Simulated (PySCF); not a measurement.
Run report: C8H8O, NMR shielding calculation

C8H8O, SMILES O=CC1=CC2(C=C1)CC2, computed with GIAO PBE0/pcSseg-1 NMR shielding, non-relativistic, gas phase (PySCF 2.14.0).

The geometry comes from this level: GFN2-xTB, MD frame at 800 fs, 300 K. It belongs to a series of runs on one base structure; here: MD frame at 800 fs, 300 K. Figures and captions count atoms from 1; the log counts them from 0 in places.

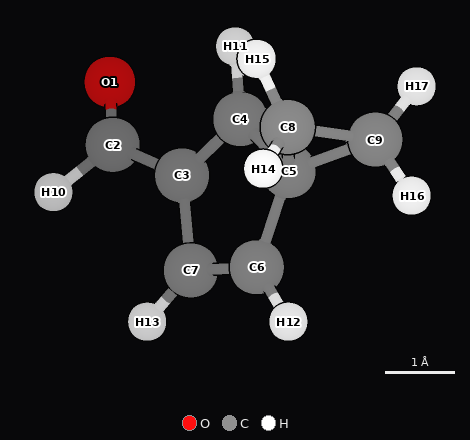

The structure (ball-and-stick view, seen at a tilt; atoms are numbered from 1 in the order of the input). Bond lengths as drawn: C–C 1.32 to 1.55 Å, C–H 1.04 to 1.11 Å and C–O 1.20 Å.

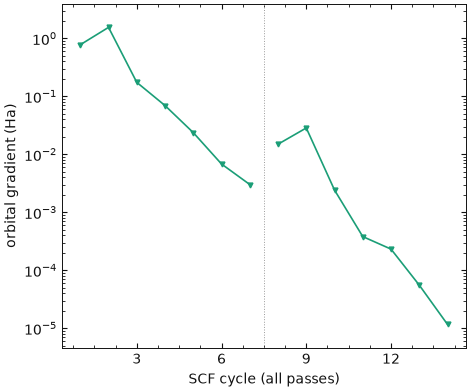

Convergence of the self-consistent field: orbital gradient against the SCF cycle. The dotted line marks the change from a coarse to the final integration grid. The first 7 cycles use a coarse grid, the final grid takes over at cycle 8, and the field converges after 14 cycles in all.

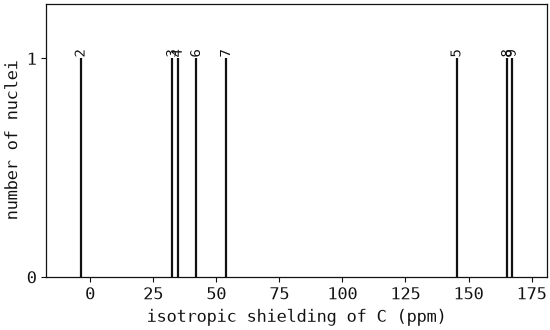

Isotropic shieldings of the carbon nuclei in this fixed geometry, labelled by atom number; shielding grows to the right, so chemical shift grows to the left. The least shielded is C2 (−3.6 ppm), the most shielded C9 (167.3 ppm).

The input that produced these results follows, with the program's output.

Input
```
{"job": {"kind": "nmr", "xc": "PBE0", "basis": "pcSseg-1", "pop": false}, "charge": 0, "multiplicity": 1}
O      2.926100     1.145000     1.758300
C      2.372900     0.630000     0.827800
C      1.012100     0.202900     0.633000
C     -0.067500     0.822300     1.171900
C     -1.243700     0.267200     0.594600
C     -0.753600    -0.826500    -0.306100
C      0.568300    -0.832300    -0.351300
C     -2.196800     1.323100     0.096600
C     -2.681700     0.454500     1.129800
H      3.023500     0.359700    -0.032000
H      0.087600     1.695000     1.791000
H     -1.484400    -1.461200    -0.814800
H      1.263100    -1.348100    -0.926700
H     -2.494400     1.237900    -0.931500
H     -1.913800     2.359000     0.330500
H     -3.309600    -0.307400     0.782300
H     -2.777500     0.705800     2.200500
```

The first line tells a small driver script what to run in PySCF; the rest is the geometry in Å.

Launch command:
```bash
OMP_NUM_THREADS=1 python <driver script> task.json out
```

What the program printed
```
coarse grid: 14736 points
cycle   1  E = -384.1098978546  dE =  1.882e+00  |g| = 7.760e-01  |ddm| = 4.003e+00
cycle   2  E = -383.7578095565  dE =  3.521e-01  |g| = 1.548e+00  |ddm| = 3.204e+00
cycle   3  E = -384.2304307805  dE = -4.726e-01  |g| = 1.743e-01  |ddm| = 2.515e+00
cycle   4  E = -384.2370862432  dE = -6.655e-03  |g| = 6.936e-02  |ddm| = 2.722e-01
cycle   5  E = -384.2381455088  dE = -1.059e-03  |g| = 2.368e-02  |ddm| = 9.744e-02
cycle   6  E = -384.2382712761  dE = -1.258e-04  |g| = 6.811e-03  |ddm| = 2.469e-02
cycle   7  E = -384.2382812120  dE = -9.936e-06  |g| = 3.016e-03  |ddm| = 8.916e-03
final grid: 143848 points
cycle   8  E = -384.3019650763  dE = -1.203e-05  |g| = 1.495e-02  |ddm| = 4.433e-02
cycle   9  E = -384.3018417066  dE =  1.234e-04  |g| = 2.850e-02  |ddm| = 4.513e-02
cycle  10  E = -384.3020139123  dE = -1.722e-04  |g| = 2.421e-03  |ddm| = 3.145e-02
cycle  11  E = -384.3020151678  dE = -1.255e-06  |g| = 3.814e-04  |ddm| = 2.419e-03
cycle  12  E = -384.3020151925  dE = -2.471e-08  |g| = 2.319e-04  |ddm| = 5.829e-04
cycle  13  E = -384.3020152049  dE = -1.245e-08  |g| = 5.547e-05  |ddm| = 2.519e-04
cycle  14  E = -384.3020152056  dE = -6.983e-10  |g| = 1.165e-05  |ddm| = 6.926e-05
converged SCF energy = -384.3020152056

GIAO shielding tensors (ppm)
atom      isotropic    diamagn.    paramagn.     s11        s22        s33       span
  0 O     -319.243     396.368    -715.611   -948.948   -383.117    374.337   1323.285
  1 C       -3.645     241.693    -245.338    -89.686    -16.285     95.037    184.723
  2 C       32.581     264.015    -231.434    -65.737     47.388    116.092    181.829
  3 C       34.882     250.959    -216.076    -76.421     26.825    154.243    230.664
  4 C      145.390     254.547    -109.156     94.043    136.238    205.890    111.848
  5 C       42.139     250.435    -208.296    -49.977     39.129    137.265    187.242
  6 C       53.996     250.357    -196.361    -40.728     47.413    155.302    196.030
  7 C      165.391     253.218     -87.828    154.374    163.496    178.303     23.929
  8 C      167.306     254.084     -86.778    149.530    173.640    178.749     29.220
  9 H       21.651      28.032      -6.381     18.140     22.699     24.113      5.972
 10 H       24.280      33.918      -9.637     22.254     22.824     27.763      5.510
 11 H       25.270      32.458      -7.188     22.922     24.215     28.674      5.752
 12 H       25.120      33.740      -8.621     23.919     24.619     26.822      2.903
 13 H       29.901      31.297      -1.396     24.003     27.401     38.299     14.296
 14 H       29.595      30.778      -1.183     23.483     27.423     37.878     14.395
 15 H       30.577      31.839      -1.261     24.590     27.702     39.439     14.849
 16 H       28.811      29.502      -0.691     22.825     26.058     37.551     14.726
```

Summary

| quantity | value |
| --- | --- |
| outcome | converged |
| total energy | −384.302015 hartree |
| HOMO | −6.81 eV |
| LUMO | −1.55 eV |
| dipole moment | 4.75 D |
| isotropic shielding, O | −319.2 ppm |
| isotropic shielding, C | −3.6 to 167.3 ppm |
| isotropic shielding, H | 21.7 to 30.6 ppm |
| hardware | 1 CPU thread, shared host |
| wall time | 74 s |
| peak memory | 0.88 GiB |

Hardware used: one thread of Intel Xeon at 2.5 GHz. The machine was shared with other jobs.
